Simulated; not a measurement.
# 1T-TiSe2 bilayer, AA: dipole of the cell against applied field, fitted and tested on a withheld row

System: 1T-TiSe2 bilayer, AA, 4 Se and 2 Ti in the cell. Cell as run: a = 3.428, b = 3.428, c = 26.949 Å, angles 90.0, 90.0, 120.0°, 6 atoms. From the study “1T-TiSe2 bilayer (AA) in a perpendicular field”.

Method: plane-wave DFT, LDA, built-in PAW; response to a field along the normal, atoms held. The program's warnings: xc potential rough in thin density. There is no gap over 0.03 eV, with or without the field. The main runs have no spin polarisation; a magnetic state could lie lower and would change these results. The field series itself is without spin-orbit coupling.

The table, with one value held back:

| applied field (V/Å) | dipole of the cell (e·Å) |
| --- | --- |
| -0.3 | -0.1879 |
| -0.1 | ? |
| 0 | 0.0000 |
| 0.1 | 0.0626 |
| 0.5 | 0.3134 |

What dipole of the cell should the row at applied field = -0.1 V/Å hold? Fit a suitable law to the other rows.

**Law.** In a weak field the induced dipole is proportional to the field, so the points should lie on a straight line whose intercept is the permanent dipole. In symbols, p = c0 + c1 F, with dipole of the cell in e·Å.

**Fit.** Least squares on 4 rows: the means are 0.075 for F and 0.047025 for the value; the sums about the means are Sxx = 0.3275 and Sxy = 0.205223. So c1 = Sxy/Sxx = 0.626634 and c0 = 0.047025 − c1 × 0.075 = 2.7481e-5.

```
applied field (V/Å)  computed       fit  computed − fit
               -0.3   -0.1879  -0.18796         0.00006
                  0    0.0000   0.00003        -0.00003
                0.1    0.0626   0.06269        -0.00009
                0.5    0.3134   0.31334         0.00006
```

The slope, 0.627 e Å²/V, is the response of the cell; times 14.40 eV Å it is a polarisability volume α of 9.02 Å³. Over the cell's area of 10.18 Å², 4πα/A = 11.1 Å, which in a slab model is d (1 − 1/ε).

**Prediction.** At applied field = -0.1 V/Å the law predicts -0.06264 e·Å. The computed value is -0.0626 e·Å, within one unit of its last digit of the prediction. The row lies between fitted rows, so this is an interpolation. The miss is of the size of the rounding of the printed values.

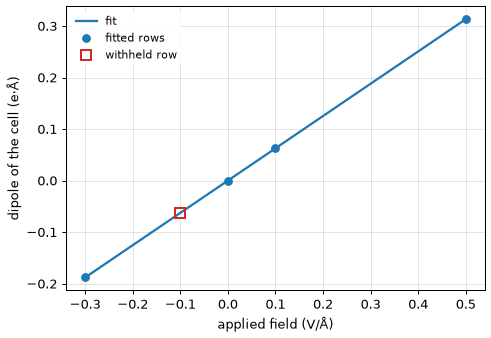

The rows, the fitted law and the withheld row.

Wall times in the study that this comes from, which may hold more runs than are used here (LDA, TiSe2, 6 atoms, k-mesh 18×18×1, cutoff 420 eV), all on 4 threads of Arm Neoverse V1, shared host:

| run | runs | wall time |
| --- | --- | --- |
| SCF, bands and DOS | 2 | 40 to 42 s each |
| SCF and bands | 3 | 29 to 31 s each |

[Logs are printed without paths, hosts, clocks, repeated set-up lines and the standing remarks that a program may print on its own settings, such as how far it seeks lower states.]

[Hosts, paths, dates, database ids (printed as entryN), source tags and the programs' standing remarks are cut or masked in the printed files.]

[Maps of the electrostatic potential energy from the program leave out the sawtooth potential of an applied field or a dipole correction, so their vacuum need not be flat; planar profiles and work functions include it.]
